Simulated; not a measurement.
## Zr$_{5}$Se$_{8}$S$_{2}$: single-point calculation

System: Zr$_{5}$Se$_{8}$S$_{2}$ (Cm, 15 atoms in the cell).
Method: DFT PBE+D3(BJ), scalar-relativistic, plane waves, PAW, no spin polarisation.

The structure was built on a prototype by a generator; it need not be a known phase.

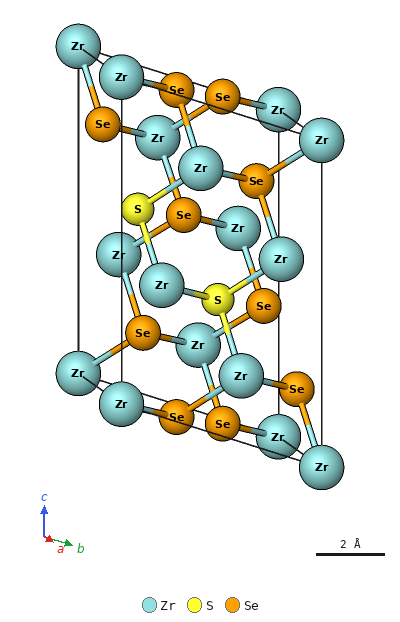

Figure 1. The structure (ball-and-stick view of the cell of the calculation, seen slightly off an axis). Near neighbours in the crystal (not all of them lie inside the picture): Zr has 1 S at 2.56 Å and 5 Se at 2.68 to 2.69 Å; Zr has 2 S at 2.55 to 2.56 Å and 4 Se at 2.67 to 2.70 Å; Zr has 6 Se at 2.68 to 2.69 Å; S has 3 Zr at 2.55 to 2.56 Å; Se has 3 Zr at 2.67 to 2.70 Å.

## Input
```yaml
crystal:
  lattice:
    - [-0.0001942564, 0.000112154, -5.9942990935]
    - [5.5728494855, -3.2174861483, 0.00022963]
    - [-7.4308554133, -6.4356468252, -0.000114815]
  atoms:
    - { symbol: Zr, position: [-0.004984723, 0.3972642714, 0.7975835955] }
    - { symbol: Zr, position: [-0.0076173866, 0.8004039805, 0.5976480564] }
    - { symbol: Zr, position: [-0.0076173866, 0.202755924, 0.4023519436] }
    - { symbol: Zr, position: [-0.004984723, 0.5996806759, 0.2024164045] }
    - { symbol: Zr, position: [-0.0020195897, 3.24494e-05, 0.0] }
    - { symbol: S, position: [0.7578261213, 0.1330316275, 0.5993567119] }
    - { symbol: S, position: [0.7578261213, 0.5336749156, 0.4006432881] }
    - { symbol: Se, position: [0.7292901045, 0.9340283541, 0.2014046939] }
    - { symbol: Se, position: [0.729713401, 0.3330893274, 0.0] }
    - { symbol: Se, position: [0.7292901045, 0.7326236601, 0.7985953061] }
    - { symbol: Se, position: [0.2659566282, 0.4690809682, 0.6003097632] }
    - { symbol: Se, position: [0.2659566282, 0.868771205, 0.3996902368] }
    - { symbol: Se, position: [0.2645677466, 0.2659437861, 0.2007443173] }
    - { symbol: Se, position: [0.262229207, 0.6644193859, 0.0] }
    - { symbol: Se, position: [0.2645677466, 0.0651994687, 0.7992556827] }
basis:
  ecutwfc: 420
kpoints:
  mp_grid: { grid: [6, 6, 6] }
  band_path: { path: [VBM, CBM], npoints: 2 }
hamiltonian:
  xc: pbe
  dispersion: d3bj
scf:
  occupations: { method: gaussian, width: 0.01 }
output:
  forces: true
  stress: true
  eigenvalues: true
```

Launched with:
```bash
dft run input.yaml --threads 4 --pin off --max-ram 10240MiB --backend cpu --events-out ev --progress --plain --runs-dir out
```

## Output
```
Engine: dft, aarch64-unknown-linux-gnu
Pseudopotentials: kind: paw
Pseudopotential: Zr, paw, valence charge 12, recommended cutoff 420 eV (normal), Zr.paw
Pseudopotential: S, paw, valence charge 6, recommended cutoff 420 eV (normal), S.paw
Pseudopotential: Se, paw, valence charge 16, recommended cutoff 420 eV (normal), Se.paw
Functional definition: PBE
  parameter kappa = 0.804
  parameter beta = 0.06672455060314922
  exchange = pbe_x(kappa = kappa, mu = beta*pi^2/3)
  correlation = pbe_c(beta = beta)
Crystal: 15 atoms, lattice volume = 358.301 Å³
Basis set: ecut = 420 eV, 6989 PW (Γ), exchange–correlation on 90×90×144 points (8 copies of the dense FFT grid, shifted against one another)
Bands: 120, of which v1, the nominal top of the filled ones, is band 100 counted from 1 (99 counted from 0)
Symmetry: 2 space group operations
Space group: Cm (ITA 8), of the structure as read, at distance tolerance 7.1e-5 Å
k-points: 68 of 216 (time reversal used)
Non-local potential: Zr, projectors of the file, l = 0: 3, l = 1: 2, l = 2: 2, l = 3: 2
Non-local potential: S, projectors of the file, l = 0: 2, l = 1: 2, l = 2: 2
Non-local potential: Se, projectors of the file, l = 0: 2, l = 1: 2, l = 2: 3, l = 3: 1
PAW form: soft (Blöchl's): semilocal exchange-correlation on the pseudo side does not see the compensation charge
PAW one-centre angular grid: Zr, 590 points (default); XC on 64 Gauss nodes
PAW one-centre angular grid: S, 110 points (default); XC on 64 Gauss nodes
PAW one-centre angular grid: Se, 590 points (default); XC on 64 Gauss nodes
Initial density: superposition of atomic densities (neutral atoms: chi_scale 0, normalization atom), corrected by the library's trained network
Initial wavefunctions: pseudopotential atomic-orbital guess
Functional: x = pbe(κ = 0.804, μ = 0.2195149727645171), c = pbe(β = 0.06672455060314922)
SCF iter   1: F=—  HF=-66502.531138 eV  |F-HF|=—  |Δ(HF+E_count)|=         —  Δρ=1.40e-3  dr2=1.16e-2  ethr=1.77e-3  ⟨swp⟩=5.7  Hψ=28425  notcnv=0  defer=243
preconditioner: auto → Resta (q_TF=auto, 2.476 Å⁻¹)  ε∞=6.3  [insulator: Δε(μ)=0.178 eV  Ē_g=7.606 eV  σ=0.010 eV  W_gap=1.00  n_scr=92 (ndim 8)  ℏωp=17.5 eV  f_vac=0.029  D(μ)=0.00/eV (n_scr^D=0)  ε∞_Penn≈6.3]
SCF iter   2: F=—  HF=-66502.528189 eV  |F-HF|=—  |Δ(HF+E_count)|=   2.95e-3  Δρ=7.19e-4  dr2=1.72e-3  ethr=5.80e-6  ⟨swp⟩=2.0  Hψ=16614  notcnv=0  defer=930
SCF iter   3: F=—  HF=-66502.528734 eV  |F-HF|=—  |Δ(HF+E_count)|=   5.45e-4  Δρ=2.64e-4  dr2=3.06e-4  ethr=8.61e-7  ⟨swp⟩=3.0  Hψ=13985  notcnv=0  defer=930
SCF iter   4: F=—  HF=-66502.528825 eV  |F-HF|=—  |Δ(HF+E_count)|=   9.09e-5  Δρ=8.72e-5  dr2=2.90e-5  ethr=1.53e-7  ⟨swp⟩=2.0  Hψ=9936  notcnv=0  defer=930
SCF iter   5: F=—  HF=-66502.528995 eV  |F-HF|=—  |Δ(HF+E_count)|=   1.71e-4  Δρ=2.23e-5  dr2=2.12e-6  ethr=1.45e-8  ⟨swp⟩=2.0  Hψ=9950  notcnv=0  defer=930
SCF iter   6: F=—  HF=-66502.528997 eV  |F-HF|=—  |Δ(HF+E_count)|=   1.31e-6  Δρ=6.44e-6  dr2=1.88e-7  ethr=1.06e-9  ⟨swp⟩=2.0  Hψ=13689  notcnv=0  defer=930
SCF iter   7: F=-66502.528997 eV  HF=-66502.528997 eV  |F-HF|=4.94e-8  |Δ(HF+E_count)|=   1.76e-7  Δρ=2.84e-6  dr2=5.75e-8  ethr=5.00e-11  ⟨swp⟩=9.3  Hψ=35908  notcnv=0
SCF 1 converged in 7 iterations: F = -66502.528997 eV  dr2 = 5.75e-8
  greatest PAW one-centre occupation: 1.000 electrons in one spin orbital (limit 2), on the Se atom at site 11 (counted from 0), in its partial waves of l = 2
```

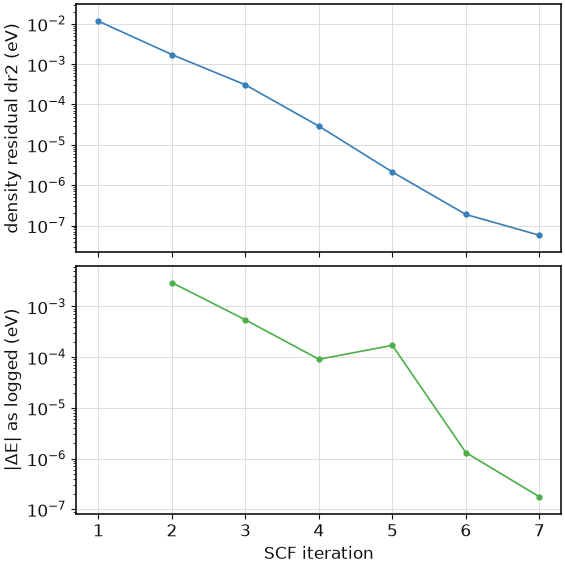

Figure 2. Convergence of the self-consistent field: density residual dr2 and size of the energy change against the SCF iteration. The residual falls at every step.

```
NSCF: frozen V_eff on 68 k-points
NSCF: frozen V_eff on 68 k-points
NSCF: frozen V_eff on 68 k-points
NSCF: frozen V_eff on 68 k-points
NSCF: frozen V_eff on 68 k-points
NSCF: frozen V_eff on 67 k-points
NSCF: frozen V_eff on 24 k-points
NSCF: frozen V_eff on 20 k-points
NSCF: frozen V_eff on 18 k-points
NSCF: frozen V_eff on 10 k-points
NSCF: frozen V_eff on 3 k-points
SCF converged after 7 iterations
Free energy (F): -66502.528997 eV
Harris-Foulkes:  -66502.528997 eV  (|F-HF|=4.94e-8)
Internal energy: -66502.528997 eV  (E = F + TS)
E sigma→0 (E₀):  -66502.528997 eV
Fermi energy:    9.422966 eV
--- Per-component energies (eV) ---
  E_band       = -3621.186787
  E_kinetic    = 2832.814890
  E_local      = -24684.331158  (includes V_loc(G=0)·N_el)
  E_nonlocal   = -4321.083374
  E_hartree    = 11563.478353
  E_xc         = -1843.943771
  E_vxc        = -1924.814439  (∫ρ·V_xc dr)
  E_paw        = -31255.131832  (= ΣΔE_a)
  E_vpaw       = 1349.280855  (= ΣTr[D̂ρ^β])
  E_aug_tail   = -0.004647  (compensation charges beyond the density's cutoff)
  E_ewald      = -18788.385824
  E_disp       = -5.941633  (pairwise vdW)
  E_smearing   = -0.000000  (= −TS)
  E_closure    = -0.000000  (closes the sum)
  Σ components = -66502.528997   (vs F -66502.528997, Δ=0.00e0)
--- Forces (eV/Å), atoms counted from 1 ---
  atom   1  Zr     0.00048948    -0.00048006    -0.00165489
  atom   2  Zr    -0.00239067     0.00138762     0.00267377
  atom   3  Zr    -0.00239705     0.00137658     0.00267377
  atom   4  Zr     0.00066049    -0.00018387    -0.00165489
  atom   5  Zr     0.00338188    -0.00195253    -0.00423876
  atom   6  S      0.00108271    -0.00078031     0.00030101
  atom   7  S      0.00121713    -0.00054750     0.00030101
  atom   8  Se     0.00033367     0.00096454     0.00010152
  atom   9  Se    -0.00042772     0.00024694     0.00098993
  atom  10  Se    -0.00066848    -0.00077124     0.00010152
  atom  11  Se    -0.00005185    -0.00036884    -0.00106031
  atom  12  Se     0.00029351     0.00022932    -0.00106031
  atom  13  Se     0.00012502     0.00068353     0.00091963
  atom  14  Se    -0.00112193     0.00064775     0.00067588
  atom  15  Se    -0.00052944    -0.00045003     0.00091963
  max |Σ_I F_I| component: 1.15e-5 eV/Å
--- Stress (GPa, compression-positive) ---
        0.001874      -0.000122      -0.000866
       -0.000122       0.001734       0.000500
       -0.000866       0.000500       0.001892
  P = ⅓ Tr σ = 0.0018 GPa (0.018 kbar)
--- Band table (eV; the first three rows and the last of 68) ---
  k-point 0: bands = ["-40.1423", "-40.1329", "-40.1116", "-40.1092", "-40.0843", "-37.6945", "-37.6940", "-37.6917", "-37.6916", "-37.6908", "-37.6907", "-37.6882", "-37.6870", "-37.6851", "-37.6798", "-37.6796", "-37.6786", "-37.6785", "-37.6753", "-37.6747", "-37.6508", "-37.6507", "-37.6481", "-37.6476", "-37.6455", "-37.6454", "-37.6453", "-37.6452", "-37.6407", "-37.6405", "-37.6402", "-37.6402", "-37.6402", "-37.6376", "-37.6364", "-37.6270", "-37.6264", "-37.6242", "-37.6240", "-37.6205", "-37.6203", "-37.6184", "-37.6184", "-37.6168", "-37.6166", "-18.2832", "-18.2419", "-18.2309", "-18.2251", "-18.1963", "-18.1660", "-18.1582", "-18.1483", "-18.1447", "-18.1334", "-18.1215", "-18.1211", "-18.1070", "-18.0591", "-18.0554", "-4.1086", "-3.2137", "-3.1905", "-2.8866", "-2.8577", "-2.7648", "-2.7550", "-2.7437", "-2.7214", "-2.6752", "4.2748", "4.8120", "4.8804", "5.5003", "5.5045", "5.6599", "5.6667", "5.7337", "5.7637", "5.9256", "5.9437", "6.3052", "6.3610", "6.4021", "6.5406", "6.5748", "6.6881", "6.6991", "6.7737", "6.8372", "6.8570", "7.0405", "7.0692", "7.4255", "7.4855", "8.0472", "8.1510", "9.2417", "9.2520", "9.3430", "10.3788", "10.3816", "10.5925", "10.5948", "10.7726", "10.8386", "10.8476", "11.4520", "11.4572", "11.9179", "11.9376", "12.0548", "12.1080", "12.1926", "12.2101", "12.9612", "12.9700", "13.4184", "13.4491", "13.4573"]
  k-point 1: bands = ["-40.1422", "-40.1330", "-40.1120", "-40.1089", "-40.0843", "-37.6945", "-37.6940", "-37.6917", "-37.6916", "-37.6908", "-37.6907", "-37.6882", "-37.6870", "-37.6851", "-37.6798", "-37.6796", "-37.6786", "-37.6785", "-37.6753", "-37.6747", "-37.6508", "-37.6507", "-37.6481", "-37.6476", "-37.6455", "-37.6454", "-37.6453", "-37.6452", "-37.6407", "-37.6405", "-37.6402", "-37.6402", "-37.6402", "-37.6376", "-37.6364", "-37.6270", "-37.6264", "-37.6242", "-37.6240", "-37.6205", "-37.6203", "-37.6184", "-37.6184", "-37.6168", "-37.6166", "-18.2877", "-18.2438", "-18.2330", "-18.2121", "-18.1947", "-18.1756", "-18.1596", "-18.1484", "-18.1403", "-18.1360", "-18.1263", "-18.1071", "-18.1047", "-18.0664", "-18.0565", "-4.0757", "-3.4177", "-3.0132", "-2.9306", "-2.8229", "-2.7693", "-2.7461", "-2.7386", "-2.7193", "-2.6790", "4.3232", "4.6455", "5.0999", "5.2502", "5.3329", "5.5081", "5.7781", "5.7937", "5.8888", "5.9464", "6.0318", "6.1554", "6.3289", "6.4750", "6.5060", "6.6384", "6.7067", "6.7667", "6.8551", "6.8672", "6.9004", "6.9989", "7.3095", "7.3826", "7.5229", "7.8367", "8.4047", "8.9231", "9.0992", "9.3284", "10.4148", "10.4709", "10.4888", "10.5024", "10.7737", "10.8488", "11.0885", "11.2772", "11.6221", "11.8894", "11.9419", "11.9804", "12.0437", "12.2219", "12.2331", "13.0175", "13.0316", "13.3204", "13.3354", "13.4428"]
  k-point 2: bands = ["-40.1421", "-40.1331", "-40.1125", "-40.1085", "-40.0843", "-37.6945", "-37.6940", "-37.6916", "-37.6916", "-37.6908", "-37.6907", "-37.6882", "-37.6870", "-37.6851", "-37.6798", "-37.6796", "-37.6786", "-37.6785", "-37.6753", "-37.6747", "-37.6508", "-37.6507", "-37.6481", "-37.6476", "-37.6455", "-37.6454", "-37.6453", "-37.6452", "-37.6407", "-37.6405", "-37.6402", "-37.6402", "-37.6402", "-37.6376", "-37.6364", "-37.6270", "-37.6264", "-37.6242", "-37.6240", "-37.6205", "-37.6203", "-37.6184", "-37.6184", "-37.6168", "-37.6166", "-18.2941", "-18.2482", "-18.2239", "-18.2138", "-18.1929", "-18.1680", "-18.1636", "-18.1534", "-18.1457", "-18.1308", "-18.1130", "-18.1066", "-18.0929", "-18.0861", "-18.0591", "-3.9802", "-3.6325", "-2.9728", "-2.8789", "-2.8069", "-2.7643", "-2.7339", "-2.7280", "-2.7153", "-2.6898", "4.4638", "4.5223", "4.9858", "5.1185", "5.3280", "5.3963", "5.6181", "5.6556", "5.9608", "6.0376", "6.1340", "6.3128", "6.3661", "6.4470", "6.6077", "6.6579", "6.7349", "6.7914", "6.8213", "6.9229", "6.9893", "7.0703", "7.4862", "7.5997", "7.6543", "7.8104", "8.2767", "8.6861", "8.7635", "9.2546", "9.9657", "10.4867", "10.5488", "10.6654", "10.9856", "11.0345", "11.0850", "11.1777", "11.6537", "11.7650", "11.8902", "11.9764", "12.0546", "12.1285", "12.3571", "13.1317", "13.1426", "13.2678", "13.3770", "13.4065"]
  k-point 67: bands = ["-40.1372", "-40.1371", "-40.1119", "-40.1091", "-40.0850", "-37.6945", "-37.6940", "-37.6917", "-37.6916", "-37.6908", "-37.6907", "-37.6882", "-37.6870", "-37.6851", "-37.6798", "-37.6796", "-37.6786", "-37.6785", "-37.6753", "-37.6747", "-37.6508", "-37.6507", "-37.6481", "-37.6474", "-37.6455", "-37.6455", "-37.6453", "-37.6452", "-37.6408", "-37.6405", "-37.6402", "-37.6402", "-37.6402", "-37.6376", "-37.6363", "-37.6267", "-37.6267", "-37.6241", "-37.6241", "-37.6204", "-37.6204", "-37.6184", "-37.6184", "-37.6167", "-37.6167", "-18.2880", "-18.2732", "-18.2119", "-18.1904", "-18.1804", "-18.1720", "-18.1715", "-18.1472", "-18.1359", "-18.1230", "-18.1181", "-18.1144", "-18.0970", "-18.0910", "-18.0802", "-3.2495", "-3.1587", "-3.1485", "-3.1375", "-3.0969", "-3.0687", "-3.0490", "-2.9458", "-2.6732", "-2.5802", "4.4526", "4.6559", "5.0958", "5.1817", "5.2040", "5.3214", "5.3760", "5.4489", "5.6122", "5.7665", "6.3620", "6.4017", "6.6020", "6.6709", "6.7167", "6.7453", "6.8648", "7.0345", "7.0667", "7.2304", "7.3933", "7.5141", "7.9495", "7.9680", "8.0566", "8.1036", "8.1644", "8.2092", "8.2981", "8.3087", "9.5966", "9.8196", "10.1184", "10.4625", "10.7552", "10.9048", "11.2157", "11.4926", "11.8289", "11.9652", "12.0459", "12.1927", "12.2489", "12.2736", "12.3377", "13.1238", "13.2789", "13.2976", "13.3553", "13.5055"]
```

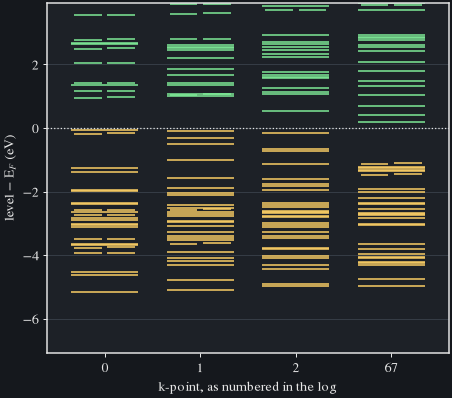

Figure 3. Kohn–Sham levels near the Fermi level (dotted) at the few k-points that the log prints; levels within 0.02 eV of each other stand side by side. Among these points the highest filled and lowest empty levels are 0.25 eV apart; the gap on the full mesh, 0.16 eV, has an edge at a point that isn't printed.

## Key numbers

- outcome: converged
- space group (tolerance 0.01 Å): Cm (8)
- electrons treated: 200
- free energy: −66502.5290 eV
- Fermi energy: 9.423 eV
- gap on the k-point mesh: 0.16 eV
- gap on the band path: 0.16 eV
- pressure: 0.00 GPa
- largest force (length of the vector): 0.006 eV/Å
- hardware: 4 threads of Arm Neoverse V2, 24 GiB of memory available, shared host
- wall time: 7.6 min (CPU time 30 min)
- peak memory: 2.4 GiB
